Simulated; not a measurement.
# GaSe5: a trial structure relaxed

Aim: relax a trial structure of GaSe5 and see where it ends.

Method: DFT PBE, scalar-relativistic, plane waves, PAW.

### Step 1. The system as given

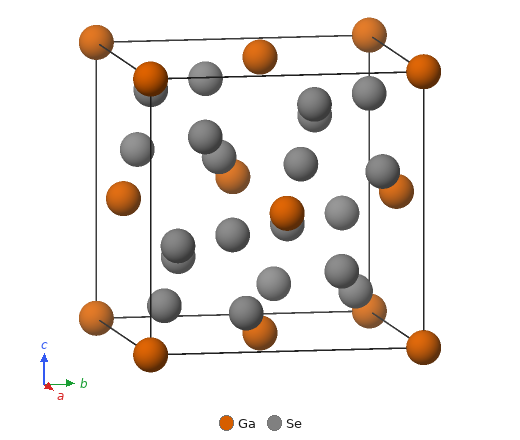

Start, viewed slightly off an axis; gallium orange, selenium grey. Atoms on the faces are drawn again on the opposite ones. The cell drawn here is the conventional one.

As a file:

```cif
data_structure
_symmetry_space_group_name_H-M 'P 1'
_symmetry_Int_Tables_number 1
_cell_length_a 6.0394
_cell_length_b 6.0394
_cell_length_c 6.0394
_cell_angle_alpha 60.000
_cell_angle_beta 60.000
_cell_angle_gamma 60.000
_cell_volume 155.76
loop_
_atom_site_label
_atom_site_type_symbol
_atom_site_fract_x
_atom_site_fract_y
_atom_site_fract_z
_atom_site_occupancy
Ga1 Ga 0.00000 0.00000 0.00000 1
Se1 Se 0.75000 0.75000 0.75000 1
Se2 Se 0.37500 0.37500 0.87500 1
Se3 Se 0.37500 0.87500 0.37500 1
Se4 Se 0.87500 0.37500 0.37500 1
Se5 Se 0.37500 0.37500 0.37500 1
```

Recipe of the guess: species swapped into a database cell of HoCu5 (F-43m, No. 216), with Ga on the Ho sites and Se on the Cu sites. Its size is a rough estimate.

### Step 2. Probe: one point on a coarse mesh

Input file input.yaml:

```yaml
crystal:
  lattice:
    - [0.0, 4.27047155, 4.27047155]
    - [4.27047155, 0.0, 4.27047155]
    - [4.27047155, 4.27047155, 0.0]
  atoms:
    - { symbol: Ga, position: [0.0, 0.0, 0.0] }
    - { symbol: Se, position: [0.75, 0.75, 0.75] }
    - { symbol: Se, position: [0.375, 0.375, 0.875] }
    - { symbol: Se, position: [0.375, 0.875, 0.375] }
    - { symbol: Se, position: [0.875, 0.375, 0.375] }
    - { symbol: Se, position: [0.375, 0.375, 0.375] }
basis:
  ecutwfc: 420
kpoints:
  mp_grid: { grid: [4, 4, 4] }
hamiltonian:
  xc: pbe
scf:
  occupations: { method: gaussian, width: 0.1 }
  lower_state_search: "off"
output:
  forces: true
  stress: true
  eigenvalues: true
```

Launch:

```console
$ dft run input.yaml --threads 1 --pin off --max-ram 2560MiB --backend cpu --events-out ev --progress --plain --runs-dir out
```

The session goes on with these runs: rough relaxation on the coarse mesh; full relaxation.

What does the calculation give? Wanted: conventional cell; volume; energy over the elements; gap on the mesh.

The runs gave:

| quantity | value |
| --- | --- |
| symmetry at the end (tolerance 0.05 Å) | space group F-43m (No. 216) |
| conventional cell | a = 8.160 Å, b = 8.160 Å, c = 8.160 Å, α = 90.00°, β = 90.00°, γ = 90.00° |
| volume | 22.64 Å³/atom |
| energy over the elements | +0.54 eV/atom |
| gap on the mesh | none (metal) |

The space group F-43m (No. 216) is kept, and the volume per atom shrinks by 12.8 % from the first guess. With a positive formation energy it can't be a ground state. No finished test with a distortion of lower symmetry is shown, so the end may be a saddle point. The final runs have no spin polarisation, so a magnetic state may lie lower.

Wall time of the runs with 6 atoms in the input, where recorded: PBE single point, 4.9 s; PBE cell relaxation (2 runs), 35 to 93 s each. They ran on one thread of Arm Neoverse V2. The times give a sense of scale, and aren't a controlled comparison. The hosts were shared, and the program was a development build.
